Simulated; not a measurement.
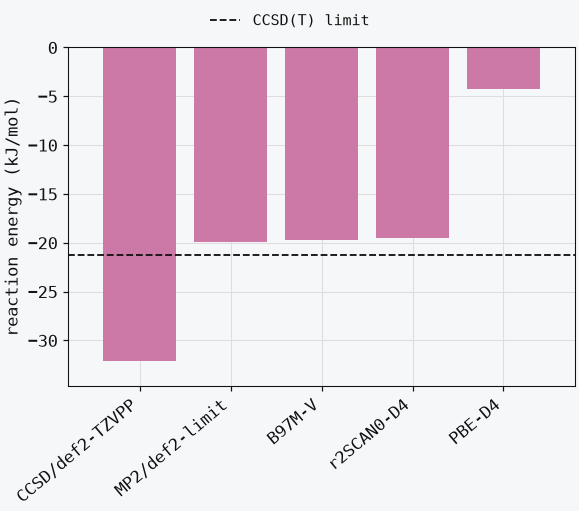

Electronic reaction energy of Si₃H₇OCl (O[Si]([SiH3])([SiH3])Cl) + H₂ ([H][H]) → Si₂H₅OCl (O[SiH]([SiH3])Cl) + SiH₄ ([SiH4]) (SMILES in brackets) at several levels (functionals in def2-TZVPP unless a basis is named), isolated molecules at PBE0-D4 triple-zeta geometries, minima by their frequencies, no zero-point or thermal terms. The line is frozen-core CCSD(T) at the basis limit (MP2 extrapolated from triple and quadruple zeta, plus CCSD(T) less MP2 in a smaller set). The distance of CCSD/def2-TZVPP to the limit includes basis error. The limit lies 4.5 kJ/mol from CCSD(T)/def2-TZVPP, so the line itself is uncertain by a part of that.

Question: What do zero-point energy and temperature add?

Answer: Zero-point change 11.6 kJ/mol; at 298.15 K and 1 bar the CCSD(T) limit plus thermal terms gives an enthalpy of reaction of −15.6 and a free energy of −18.9 kJ/mol (harmonic PBE0-D4 modes, ideal gas).

Question: Give the values.

Answer:
```tsv
level	kJ/mol	less CCSD(T) limit
CCSD/def2-TZVPP	−32.1	−10.9
MP2/def2-limit	−20.0	1.3
B97M-V	−19.7	1.5
r2SCAN0-D4	−19.5	1.8
PBE-D4	−4.3	17.0
CCSD(T) limit	−21.2	0.0
```
